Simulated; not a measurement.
C₃H₁₀O₄Si: several calculations on one system

### Relaxation

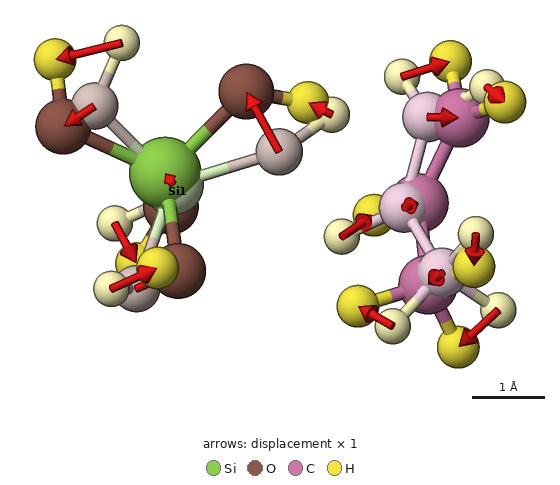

A relaxation of C3H10O4Si (started from a transition state, displaced along its imaginary mode). The starting structure is drawn faded, the final one solid; red arrows show the displacements, at their true length. The two geometries are superimposed by the best rigid fit.

The picture is a ball-and-stick view, seen at a tilt.

Level of theory: RKS PBE0-D4/def2-TZVP. (force threshold 0.005 eV/Å; at most 200 steps)

Question: What happened in the run?

Answer: The energy falls by 120.2 kJ/mol in 31 geometry steps. Largest force component: 2.9 eV/Å at the start, 0.0047 eV/Å at the end. An H atom moves most after the best rigid fit: 1.00 Å. By element the largest moves are H 1.00 Å, O 0.97 Å, C 0.47 Å, Si 0.20 Å. Among the contacts that change: C–H 1.628 → 2.317 Å, H–O 1.108 → 0.968 Å, C–H 1.137 → 1.088 Å, C–C 1.460 → 1.489 Å. Bond angles that change, for instance: Si–O–H 126.4° → 117.1°, C–C–H 101.9° → 110.5°, C–C–H 116.5° → 110.9°. Among other motions, groups turn about O–Si by about 65°, C–C by about 25°. The run took about 40 s of wall time on a shared GPU.

### Relaxation

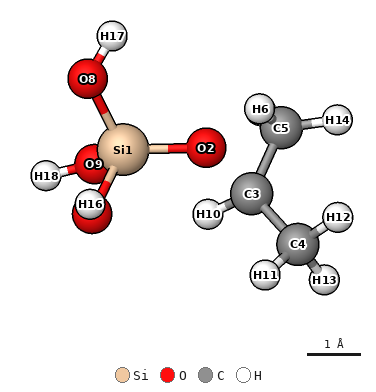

This is the input geometry for a relaxation of C3H10O4Si (started from a transition state, displaced along its imaginary mode). The picture is a ball-and-stick view, seen at a tilt.

Theory: RKS PBE0-D4/def2-TZVP.

Input
```yaml
crystal:
  periodic: [false, false, false]
  atoms:
    - {symbol: Si, position_ang: [0.445830, -1.550556, -0.741120]}
    - {symbol: O, position_ang: [0.759203, -0.164864, -0.000740]}
    - {symbol: C, position_ang: [-0.628861, 1.011542, 0.429846]}
    - {symbol: C, position_ang: [-0.247438, 2.263843, -0.311548]}
    - {symbol: C, position_ang: [-0.347742, 0.902445, 1.884578]}
    - {symbol: H, position_ang: [0.364953, 0.367427, 1.586781]}
    - {symbol: O, position_ang: [0.505079, -1.474781, -2.385411]}
    - {symbol: O, position_ang: [1.462383, -2.792934, -0.341997]}
    - {symbol: O, position_ang: [-1.119910, -1.915128, -0.374694]}
    - {symbol: H, position_ang: [-1.441260, 0.457340, 0.050991]}
    - {symbol: H, position_ang: [-0.107720, 1.997524, -1.357233]}
    - {symbol: H, position_ang: [0.672126, 2.694588, 0.089587]}
    - {symbol: H, position_ang: [-1.034663, 3.029098, -0.245364]}
    - {symbol: H, position_ang: [0.081849, 1.775905, 2.379367]}
    - {symbol: H, position_ang: [-1.094334, 0.386389, 2.457359]}
    - {symbol: H, position_ang: [1.378675, -1.587142, -2.753601]}
    - {symbol: H, position_ang: [1.858492, -2.773178, 0.522701]}
    - {symbol: H, position_ang: [-1.506762, -2.627519, -0.889499]}
basis:
  gaussian: {orbitals: def2-TZVP}
hamiltonian: {xc: pbe0, dispersion: d4}
relax: {f_tol: 0.005, max_steps: 200}
```

Command:
```bash
dft run in.yaml --threads 2 --pin off --events-out ev --progress --plain --max-ram 20480MiB --backend cuda --devices 0, --max-vram 18GiB
```

Where does the relaxation end?

The atom that moves furthest after the best rigid fit is H6 (1.31 Å). Largest moves by element: H 1.31 Å, C 0.44 Å, O 0.43 Å, Si 0.15 Å. Some distances before and after: O2–C3 1.870 → 1.427 Å, Si1–C3 3.015 → 2.717 Å, C5–H6 0.940 → 1.093 Å, C3–H10 1.054 → 1.097 Å. New bonds form: O2–C3 (1.87 → 1.43 Å). Bond angles that change, for instance: C3–C5–H6 82.8° → 110.2°, O2–Si1–O8 114.7° → 106.5°, C4–C3–H10 117.1° → 109.2°. After 24 accepted moves (25 points after the start) the energy has fallen by 62.5 kcal/mol. The largest force component goes from 6.6 to 0.0023 eV/Å. The line search rejected the trial step at point 19 of the run, counted from 0.

Final geometry:

```xyz
18

Si    0.2973   -1.5519   -0.7791
O     0.5040   -0.3547    0.2958
C    -0.3999    0.7236    0.5319
C    -0.1025    1.8600   -0.4248
C    -0.2572    1.1333    1.9804
H     0.7640    1.4690    2.1782
O     0.4747   -1.1452   -2.3520
O     1.4458   -2.6663   -0.4598
O    -1.2427   -2.0662   -0.6170
H    -1.4225    0.3651    0.3609
H    -0.2044    1.5322   -1.4613
H     0.9185    2.2206   -0.2753
H    -0.7909    2.6917   -0.2574
H    -0.9427    1.9499    2.2179
H    -0.4783    0.2929    2.6405
H     1.3728   -1.1151   -2.6845
H     1.6754   -2.7885    0.4623
H    -1.6115   -2.5504   -1.3567
```

The end point in the same view:

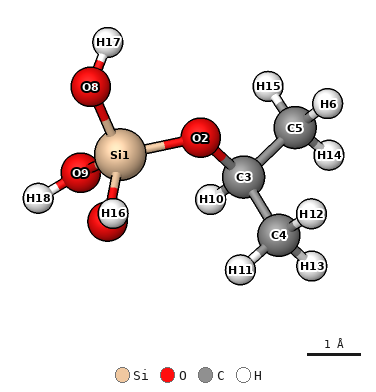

### Reaction

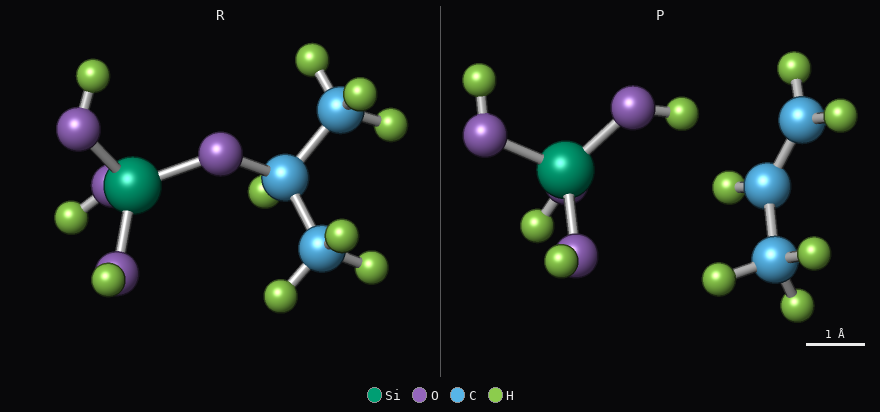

Reactant (R) and product (P) of one elementary step of C3H10O4Si. A ball-and-stick model, seen from a free direction.

Stationary points at PBE0-D4/def2-TZVP, single-point energies with PBE0-D4, r2SCAN-D4, B97M-V, BLYP-D4, SPW92 (LDA), PBE-D4 (def2-TZVPP where no basis is named). The energies are electronic, without zero-point or thermal terms, and both ends are the relaxed geometries reached downhill from the saddle, with any fragments still in contact.

Question: Predict the saddle point between them and the barrier.

Answer: Counted by bonded pieces, R holds C₃H₁₀O₄Si and P holds C₃H₆ + SiH₄O₄. From R over the saddle to P, a bond forms: H–O (2.63 → 1.41 → 0.97 Å). Bonds break: C–O (1.43 → 2.12 → 3.23 Å), C–H (1.09 → 1.28 → 2.32 Å). The saddle has one imaginary mode, 1592i cm⁻¹. With PBE0-D4 the barrier is 62.7 kcal/mol from R and 49.1 kcal/mol from P, and P lies 13.6 kcal/mol above R.

| level | barrier from R (kcal/mol) | barrier from P (kcal/mol) | P less R (kcal/mol) |
| --- | --- | --- | --- |
| PBE0-D4 | 62.7 | 49.1 | 13.6 |
| r2SCAN-D4 | 58.9 | 46.4 | 12.4 |
| B97M-V | 62.0 | 49.8 | 12.1 |
| BLYP-D4 | 53.6 | 46.0 | 7.5 |
| SPW92 (LDA) | 55.4 | 38.3 | 17.2 |
| PBE-D4 | 54.8 | 43.7 | 11.0 |

The saddle point in the same view, with dashed sticks for the bonds that form or break:

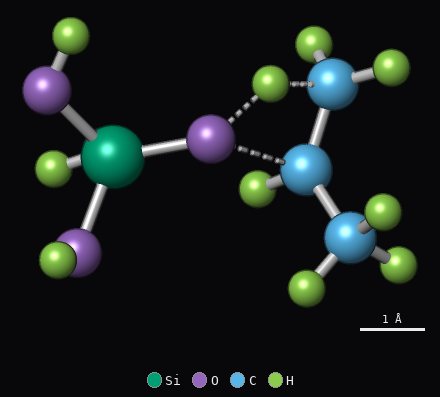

Hardware for the timed runs behind this: one NVIDIA H100 GPU, with 2 threads of AMD EPYC 7R13. The hosts and some GPUs were shared with other jobs. The program was a development build.
